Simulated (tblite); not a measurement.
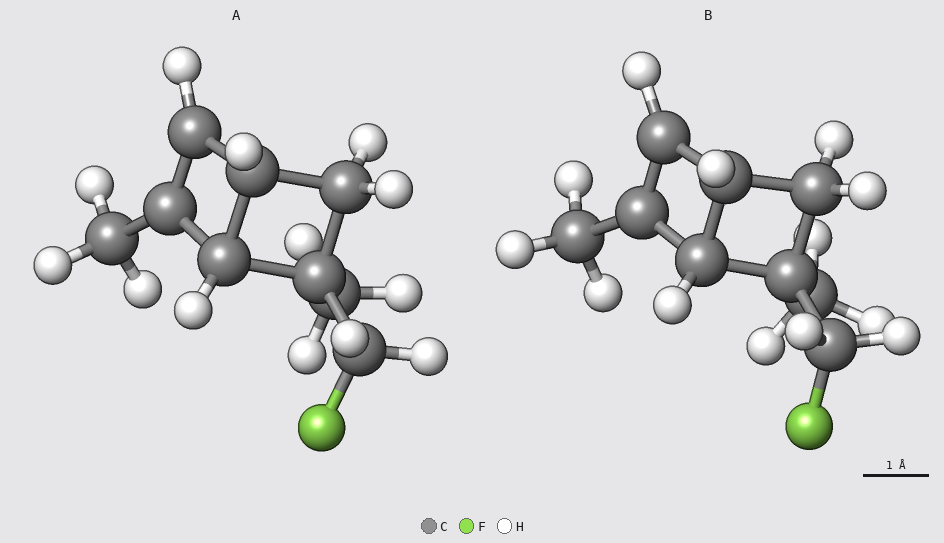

Two geometries of C$_{9}$H$_{13}$F, drawn at one scale. One is the start of a relaxation, the other its converged end. The picture is a ball-and-stick view, seen from a free direction.

Level of theory: tblite 0.8.0, GFN2-xTB geometry optimisation, gas phase. 

### Which geometry has the lower energy?

Structure A is the relaxed one. The atom that moves furthest after the best rigid fit is an H atom (0.58 Å). By element the largest moves are H 0.58 Å, F 0.27 Å, C 0.15 Å. Among the contacts that change: C–C 1.453 → 1.557 Å, C–C 1.437 → 1.508 Å, C–C 1.486 → 1.545 Å, C–H 1.137 → 1.088 Å. Bond angles that change, for instance: C–C–H 112.2° → 124.5°, C–C–C 122.7° → 115.3°, C–C–H 117.5° → 123.6°. Among other motions, torsion angles change about C–C by about 25°. Over 80 geometry steps the energy falls by 26.5 kcal/mol.

Cost: the GFN2-xTB geometry optimisation behind this (23 atoms in its input) needed 1 s on one thread of Arm Neoverse N1, with a peak memory of 0.18 GiB. The host was shared, so the time is rough.
